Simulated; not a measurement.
Molecular dynamics of C2H4Si2 (part 1 of 2)

- system: C2H4Si2
- method: UKS BLYP-D4/6-31G*

It belongs to a series of runs on one base structure; here: dynamics from the last frame of an earlier run. Figures and captions count atoms from 1; the log counts them from 0 in places.

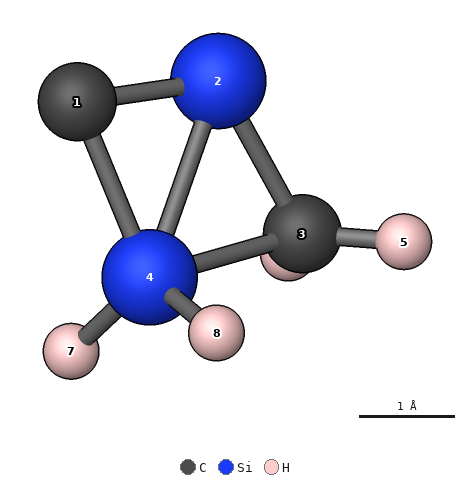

Fig. 1: The structure as given in the input (ball-and-stick view, seen at a tilt; atoms are numbered from 1 in the order of the input).

## Input
```yaml
crystal:
  periodic: [false, false, false]
  atoms:
    - { symbol: C, position_ang: [0.030221, -1.819724, 1.283493] }
    - { symbol: Si, position_ang: [1.052248, -0.333892, 1.22244] }
    - { symbol: C, position_ang: [0.538243, 1.037767, -0.047508] }
    - { symbol: Si, position_ang: [-0.678951, -0.648948, -0.221758] }
    - { symbol: H, position_ang: [1.338854, 1.28636, -0.79066] }
    - { symbol: H, position_ang: [0.079466, 1.892125, 0.397057] }
    - { symbol: H, position_ang: [-1.996629, 0.003997, 0.118397] }
    - { symbol: H, position_ang: [-0.298361, -1.121288, -1.555322] }
magnetization:
  spin_polarized: true
basis:
  gaussian: { orbitals: "6-31G*" }
hamiltonian:
  xc: blyp
  dispersion: d4
md:
  timestep: 0.5
  n_steps: 100
  ensemble: nvt_langevin
  temperature: 1500.0
  initial_velocities: maxwell_boltzmann
  seed: 828184
  friction: 0.02
```

Run on 2 threads of Arm Neoverse N1, 16 GiB of memory available, shared host.

Command:
```bash
dft run input.yaml --threads 2 --pin off --max-ram 3072MiB --backend cpu --events-out ev --progress --plain --runs-dir out
```

## Log
```
Engine: dft, aarch64-unknown-linux-gnu
Functional definition: BLYP
  parameter beta = 0.0042
  parameter a = 0.04918
  parameter b = 0.132
  parameter c = 0.2533
  parameter d = 0.349
  exchange = b88_x(beta = beta)
  correlation = lyp_c(a = a, b = b, c = c, d = d)
906 factors; their error is unknown
mean field evaluation 1: about -17870.1819 eV, gradient 5.4e1 eV
mean field evaluation 2: about -17787.9032 eV, gradient 9.5e1 eV
mean field evaluation 4: about -17885.0347 eV, gradient 1.7e1 eV
mean field evaluation 8: about -17886.8011 eV, gradient 2.8e-1 eV
mean field evaluation 16: about -17886.7162 eV, gradient 5.2e-4 eV
mean field evaluation 32: about -17886.5231 eV, gradient 1.5e0 eV
mean field -17886.71622316 eV, -657.3246971496 hartree, gradient 1.5e-5 eV, S^2 0.000000; 4 other end points of the search recorded, 0 dependent functions left out
the calculation of the forces begins
reference -17886.71653420 eV, -657.3247085799 hartree; 22, 22 occupied and 54, 54 virtual orbitals, 906 factors
md step     0: t =     0.00 fs  T =  1312.5 K  F+E_penalty+E_count = -17887.19681134 eV  E_kin = 1.357230 eV  (103 SCF iters)
these checks for a lower state are left out or cut short: starts, cluster_reference, orbital_swaps, neighbouring_geometries, increment
906 factors; their error is unknown
mean field -17886.74405267 eV, -657.3257198649 hartree, gradient 2.0e-5 eV, S^2 0.000000; 0 other end points of the search recorded, 0 dependent functions left out
the calculation of the forces begins
reference -17886.74436344 eV, -657.3257312858 hartree; 22, 22 occupied and 54, 54 virtual orbitals, 906 factors
md step     1: t =     0.50 fs  T =  1406.1 K  F+E_penalty+E_count = -17887.22412178 eV  E_kin = 1.454006 eV  (39 SCF iters, 3 dispersion substeps)
[... from here on the SCF iterations and repeated set-up lines of each step are left out, up to the last step ...]
md step     2: t =     1.00 fs  T =  1476.1 K  F+E_penalty+E_count = -17887.21320482 eV  E_kin = 1.526413 eV  (38 SCF iters, 3 dispersion substeps)
md step     3: t =     1.50 fs  T =  1423.9 K  F+E_penalty+E_count = -17887.16798409 eV  E_kin = 1.472383 eV  (40 SCF iters, 3 dispersion substeps)
md step     4: t =     2.00 fs  T =  1256.7 K  F+E_penalty+E_count = -17887.10358830 eV  E_kin = 1.299525 eV  (39 SCF iters, 3 dispersion substeps)
md step     5: t =     2.50 fs  T =  1021.9 K  F+E_penalty+E_count = -17887.04071169 eV  E_kin = 1.056736 eV  (40 SCF iters, 3 dispersion substeps)
md step     6: t =     3.00 fs  T =  1068.2 K  F+E_penalty+E_count = -17886.99456454 eV  E_kin = 1.104633 eV  (38 SCF iters, 3 dispersion substeps)
md step     7: t =     3.50 fs  T =   920.1 K  F+E_penalty+E_count = -17886.97307053 eV  E_kin = 0.951443 eV  (40 SCF iters, 3 dispersion substeps)
md step     8: t =     4.00 fs  T =   938.2 K  F+E_penalty+E_count = -17886.97450836 eV  E_kin = 0.970180 eV  (40 SCF iters, 3 dispersion substeps)
md step     9: t =     4.50 fs  T =   925.4 K  F+E_penalty+E_count = -17886.99233269 eV  E_kin = 0.956978 eV  (39 SCF iters, 3 dispersion substeps)
md step    10: t =     5.00 fs  T =   971.9 K  F+E_penalty+E_count = -17887.02821988 eV  E_kin = 1.005022 eV  (40 SCF iters, 3 dispersion substeps)
md step    11: t =     5.50 fs  T =   991.1 K  F+E_penalty+E_count = -17887.08438209 eV  E_kin = 1.024829 eV  (41 SCF iters, 3 dispersion substeps)
md step    12: t =     6.00 fs  T =  1027.9 K  F+E_penalty+E_count = -17887.15389951 eV  E_kin = 1.062979 eV  (42 SCF iters, 3 dispersion substeps)
md step    13: t =     6.50 fs  T =  1075.3 K  F+E_penalty+E_count = -17887.21682188 eV  E_kin = 1.111948 eV  (41 SCF iters, 3 dispersion substeps)
md step    14: t =     7.00 fs  T =  1109.3 K  F+E_penalty+E_count = -17887.25238878 eV  E_kin = 1.147095 eV  (42 SCF iters, 3 dispersion substeps)
md step    15: t =     7.50 fs  T =  1163.2 K  F+E_penalty+E_count = -17887.24625682 eV  E_kin = 1.202880 eV  (41 SCF iters, 3 dispersion substeps)
md step    16: t =     8.00 fs  T =  1112.3 K  F+E_penalty+E_count = -17887.19202001 eV  E_kin = 1.150255 eV  (43 SCF iters, 3 dispersion substeps)
md step    17: t =     8.50 fs  T =  1111.4 K  F+E_penalty+E_count = -17887.09656799 eV  E_kin = 1.149306 eV  (46 SCF iters, 3 dispersion substeps)
md step    18: t =     9.00 fs  T =  1131.6 K  F+E_penalty+E_count = -17886.98982617 eV  E_kin = 1.170197 eV  (62 SCF iters, 3 dispersion substeps)
md step    19: t =     9.50 fs  T =  1018.7 K  F+E_penalty+E_count = -17886.90914905 eV  E_kin = 1.053457 eV  (61 SCF iters, 3 dispersion substeps)
md step    20: t =    10.00 fs  T =  1073.0 K  F+E_penalty+E_count = -17886.88343046 eV  E_kin = 1.109581 eV  (58 SCF iters, 3 dispersion substeps)
md step    21: t =    10.50 fs  T =  1042.5 K  F+E_penalty+E_count = -17886.91601519 eV  E_kin = 1.078034 eV  (53 SCF iters, 3 dispersion substeps)
md step    22: t =    11.00 fs  T =  1054.4 K  F+E_penalty+E_count = -17886.97694091 eV  E_kin = 1.090384 eV  (57 SCF iters, 3 dispersion substeps)
md step    23: t =    11.50 fs  T =  1136.5 K  F+E_penalty+E_count = -17887.01657188 eV  E_kin = 1.175220 eV  (219 SCF iters, 3 dispersion substeps)
md step    24: t =    12.00 fs  T =  1060.9 K  F+E_penalty+E_count = -17887.00717067 eV  E_kin = 1.097058 eV  (80 SCF iters, 3 dispersion substeps)
md step    25: t =    12.50 fs  T =  1013.1 K  F+E_penalty+E_count = -17886.94501870 eV  E_kin = 1.047643 eV  (117 SCF iters, 3 dispersion substeps)
md step    26: t =    13.00 fs  T =   960.0 K  F+E_penalty+E_count = -17886.84078550 eV  E_kin = 0.992666 eV  (71 SCF iters, 3 dispersion substeps)
md step    27: t =    13.50 fs  T =   882.6 K  F+E_penalty+E_count = -17886.71556352 eV  E_kin = 0.912673 eV  (72 SCF iters, 3 dispersion substeps)
md step    28: t =    14.00 fs  T =   826.5 K  F+E_penalty+E_count = -17886.58626860 eV  E_kin = 0.854652 eV  (59 SCF iters, 3 dispersion substeps)
md step    29: t =    14.50 fs  T =   802.1 K  F+E_penalty+E_count = -17886.46579255 eV  E_kin = 0.829441 eV  (55 SCF iters, 3 dispersion substeps)
md step    30: t =    15.00 fs  T =   717.0 K  F+E_penalty+E_count = -17886.37820726 eV  E_kin = 0.741406 eV  (54 SCF iters, 3 dispersion substeps)
md step    31: t =    15.50 fs  T =   680.8 K  F+E_penalty+E_count = -17886.33701490 eV  E_kin = 0.703957 eV  (54 SCF iters, 3 dispersion substeps)
md step    32: t =    16.00 fs  T =   668.8 K  F+E_penalty+E_count = -17886.33894543 eV  E_kin = 0.691595 eV  (52 SCF iters, 3 dispersion substeps)
md step    33: t =    16.50 fs  T =   785.8 K  F+E_penalty+E_count = -17886.38159472 eV  E_kin = 0.812584 eV  (52 SCF iters, 3 dispersion substeps)
md step    34: t =    17.00 fs  T =   784.7 K  F+E_penalty+E_count = -17886.45155587 eV  E_kin = 0.811424 eV  (52 SCF iters, 3 dispersion substeps)
md step    35: t =    17.50 fs  T =   913.4 K  F+E_penalty+E_count = -17886.53756621 eV  E_kin = 0.944575 eV  (52 SCF iters, 3 dispersion substeps)
md step    36: t =    18.00 fs  T =  1103.8 K  F+E_penalty+E_count = -17886.64315582 eV  E_kin = 1.141416 eV  (229 SCF iters, 3 dispersion substeps)
md step    37: t =    18.50 fs  T =  1157.9 K  F+E_penalty+E_count = -17886.74301277 eV  E_kin = 1.197343 eV  (52 SCF iters, 3 dispersion substeps)
md step    38: t =    19.00 fs  T =  1274.4 K  F+E_penalty+E_count = -17886.80861773 eV  E_kin = 1.317870 eV  (56 SCF iters, 3 dispersion substeps)
md step    39: t =    19.50 fs  T =  1260.6 K  F+E_penalty+E_count = -17886.82283207 eV  E_kin = 1.303534 eV  (54 SCF iters, 3 dispersion substeps)
md step    40: t =    20.00 fs  T =  1140.6 K  F+E_penalty+E_count = -17886.77830470 eV  E_kin = 1.179460 eV  (50 SCF iters, 3 dispersion substeps)
md step    41: t =    20.50 fs  T =  1112.3 K  F+E_penalty+E_count = -17886.69688993 eV  E_kin = 1.150231 eV  (48 SCF iters, 3 dispersion substeps)
md step    42: t =    21.00 fs  T =  1026.6 K  F+E_penalty+E_count = -17886.63358453 eV  E_kin = 1.061555 eV  (47 SCF iters, 3 dispersion substeps)
md step    43: t =    21.50 fs  T =  1020.1 K  F+E_penalty+E_count = -17886.64273514 eV  E_kin = 1.054913 eV  (42 SCF iters, 3 dispersion substeps)
md step    44: t =    22.00 fs  T =  1096.6 K  F+E_penalty+E_count = -17886.72123071 eV  E_kin = 1.134002 eV  (42 SCF iters, 3 dispersion substeps)
md step    45: t =    22.50 fs  T =  1199.3 K  F+E_penalty+E_count = -17886.82676910 eV  E_kin = 1.240194 eV  (41 SCF iters, 3 dispersion substeps)
md step    46: t =    23.00 fs  T =  1323.6 K  F+E_penalty+E_count = -17886.90709979 eV  E_kin = 1.368675 eV  (41 SCF iters, 3 dispersion substeps)
md step    47: t =    23.50 fs  T =  1375.2 K  F+E_penalty+E_count = -17886.93238583 eV  E_kin = 1.422053 eV  (40 SCF iters, 3 dispersion substeps)
md step    48: t =    24.00 fs  T =  1184.2 K  F+E_penalty+E_count = -17886.90581970 eV  E_kin = 1.224539 eV  (40 SCF iters, 3 dispersion substeps)
md step    49: t =    24.50 fs  T =  1140.7 K  F+E_penalty+E_count = -17886.85076273 eV  E_kin = 1.179588 eV  (40 SCF iters, 3 dispersion substeps)
md step    50: t =    25.00 fs  T =  1101.0 K  F+E_penalty+E_count = -17886.79244402 eV  E_kin = 1.138474 eV  (40 SCF iters, 3 dispersion substeps)
md step    51: t =    25.50 fs  T =  1074.1 K  F+E_penalty+E_count = -17886.75101243 eV  E_kin = 1.110712 eV  (41 SCF iters, 3 dispersion substeps)
md step    52: t =    26.00 fs  T =  1058.3 K  F+E_penalty+E_count = -17886.73377202 eV  E_kin = 1.094346 eV  (39 SCF iters, 3 dispersion substeps)
md step    53: t =    26.50 fs  T =  1065.0 K  F+E_penalty+E_count = -17886.74615381 eV  E_kin = 1.101331 eV  (39 SCF iters, 3 dispersion substeps)
md step    54: t =    27.00 fs  T =  1141.6 K  F+E_penalty+E_count = -17886.78950437 eV  E_kin = 1.180495 eV  (39 SCF iters, 3 dispersion substeps)
md step    55: t =    27.50 fs  T =  1278.2 K  F+E_penalty+E_count = -17886.86033452 eV  E_kin = 1.321783 eV  (39 SCF iters, 3 dispersion substeps)
md step    56: t =    28.00 fs  T =  1466.7 K  F+E_penalty+E_count = -17886.96214576 eV  E_kin = 1.516635 eV  (39 SCF iters, 3 dispersion substeps)
md step    57: t =    28.50 fs  T =  1655.9 K  F+E_penalty+E_count = -17887.08466531 eV  E_kin = 1.712383 eV  (39 SCF iters, 3 dispersion substeps)
md step    58: t =    29.00 fs  T =  1754.9 K  F+E_penalty+E_count = -17887.20488299 eV  E_kin = 1.814755 eV  (39 SCF iters, 3 dispersion substeps)
md step    59: t =    29.50 fs  T =  1883.3 K  F+E_penalty+E_count = -17887.30508783 eV  E_kin = 1.947461 eV  (39 SCF iters, 3 dispersion substeps)
md step    60: t =    30.00 fs  T =  2146.9 K  F+E_penalty+E_count = -17887.38494492 eV  E_kin = 2.220028 eV  (39 SCF iters, 3 dispersion substeps)
md step    61: t =    30.50 fs  T =  2365.6 K  F+E_penalty+E_count = -17887.43678233 eV  E_kin = 2.446170 eV  (39 SCF iters, 3 dispersion substeps)
md step    62: t =    31.00 fs  T =  2450.6 K  F+E_penalty+E_count = -17887.45381316 eV  E_kin = 2.534113 eV  (38 SCF iters, 3 dispersion substeps)
md step    63: t =    31.50 fs  T =  2494.9 K  F+E_penalty+E_count = -17887.44156421 eV  E_kin = 2.579903 eV  (40 SCF iters, 3 dispersion substeps)
md step    64: t =    32.00 fs  T =  2534.3 K  F+E_penalty+E_count = -17887.42037346 eV  E_kin = 2.620717 eV  (39 SCF iters, 3 dispersion substeps)
md step    65: t =    32.50 fs  T =  2507.9 K  F+E_penalty+E_count = -17887.41160494 eV  E_kin = 2.593384 eV  (40 SCF iters, 3 dispersion substeps)
md step    66: t =    33.00 fs  T =  2503.2 K  F+E_penalty+E_count = -17887.40435559 eV  E_kin = 2.588535 eV  (39 SCF iters, 3 dispersion substeps)
md step    67: t =    33.50 fs  T =  2569.9 K  F+E_penalty+E_count = -17887.38227519 eV  E_kin = 2.657468 eV  (40 SCF iters, 3 dispersion substeps)
md step    68: t =    34.00 fs  T =  2543.5 K  F+E_penalty+E_count = -17887.33255137 eV  E_kin = 2.630183 eV  (40 SCF iters, 3 dispersion substeps)
md step    69: t =    34.50 fs  T =  2453.3 K  F+E_penalty+E_count = -17887.25098821 eV  E_kin = 2.536950 eV  (40 SCF iters, 3 dispersion substeps)
md step    70: t =    35.00 fs  T =  2527.2 K  F+E_penalty+E_count = -17887.14276649 eV  E_kin = 2.613328 eV  (41 SCF iters, 3 dispersion substeps)
md step    71: t =    35.50 fs  T =  2294.8 K  F+E_penalty+E_count = -17887.01809684 eV  E_kin = 2.372997 eV  (41 SCF iters, 3 dispersion substeps)
md step    72: t =    36.00 fs  T =  2134.6 K  F+E_penalty+E_count = -17886.89099769 eV  E_kin = 2.207331 eV  (41 SCF iters, 3 dispersion substeps)
md step    73: t =    36.50 fs  T =  1985.0 K  F+E_penalty+E_count = -17886.76008404 eV  E_kin = 2.052600 eV  (43 SCF iters, 3 dispersion substeps)
md step    74: t =    37.00 fs  T =  2040.6 K  F+E_penalty+E_count = -17886.62152727 eV  E_kin = 2.110145 eV  (43 SCF iters, 3 dispersion substeps)
md step    75: t =    37.50 fs  T =  1950.6 K  F+E_penalty+E_count = -17886.49678653 eV  E_kin = 2.017059 eV  (43 SCF iters, 3 dispersion substeps)
md step    76: t =    38.00 fs  T =  1636.7 K  F+E_penalty+E_count = -17886.39582689 eV  E_kin = 1.692515 eV  (44 SCF iters, 3 dispersion substeps)
md step    77: t =    38.50 fs  T =  1557.2 K  F+E_penalty+E_count = -17886.32491496 eV  E_kin = 1.610234 eV  (45 SCF iters, 3 dispersion substeps)
md step    78: t =    39.00 fs  T =  1504.3 K  F+E_penalty+E_count = -17886.29763385 eV  E_kin = 1.555584 eV  (44 SCF iters, 3 dispersion substeps)
md step    79: t =    39.50 fs  T =  1486.3 K  F+E_penalty+E_count = -17886.31800978 eV  E_kin = 1.536919 eV  (43 SCF iters, 3 dispersion substeps)
md step    80: t =    40.00 fs  T =  1459.8 K  F+E_penalty+E_count = -17886.37623738 eV  E_kin = 1.509528 eV  (45 SCF iters, 3 dispersion substeps)
md step    81: t =    40.50 fs  T =  1483.2 K  F+E_penalty+E_count = -17886.45684323 eV  E_kin = 1.533791 eV  (51 SCF iters, 3 dispersion substeps)
md step    82: t =    41.00 fs  T =  1590.1 K  F+E_penalty+E_count = -17886.55085960 eV  E_kin = 1.644324 eV  (52 SCF iters, 3 dispersion substeps)
md step    83: t =    41.50 fs  T =  1653.9 K  F+E_penalty+E_count = -17886.63522312 eV  E_kin = 1.710236 eV  (58 SCF iters, 3 dispersion substeps)
md step    84: t =    42.00 fs  T =  1788.0 K  F+E_penalty+E_count = -17886.67796533 eV  E_kin = 1.848907 eV  (73 SCF iters, 3 dispersion substeps)
md step    85: t =    42.50 fs  T =  1736.4 K  F+E_penalty+E_count = -17886.66773983 eV  E_kin = 1.795557 eV  (75 SCF iters, 3 dispersion substeps)
md step    86: t =    43.00 fs  T =  1650.1 K  F+E_penalty+E_count = -17886.61449764 eV  E_kin = 1.706355 eV  (54 SCF iters, 3 dispersion substeps)
md step    87: t =    43.50 fs  T =  1495.3 K  F+E_penalty+E_count = -17886.54468191 eV  E_kin = 1.546303 eV  (45 SCF iters, 3 dispersion substeps)
md step    88: t =    44.00 fs  T =  1430.4 K  F+E_penalty+E_count = -17886.51529482 eV  E_kin = 1.479108 eV  (42 SCF iters, 3 dispersion substeps)
md step    89: t =    44.50 fs  T =  1494.9 K  F+E_penalty+E_count = -17886.56543173 eV  E_kin = 1.545837 eV  (39 SCF iters, 3 dispersion substeps)
md step    90: t =    45.00 fs  T =  1560.1 K  F+E_penalty+E_count = -17886.67687339 eV  E_kin = 1.613288 eV  (39 SCF iters, 3 dispersion substeps)
```

The BLYP-D4/6-31G* dynamics run behind this (8 atoms in its input) needed 7.1 min of wall time on 2 threads of Arm Neoverse N1. The machine was shared, so the time is rough. The program was a development build.
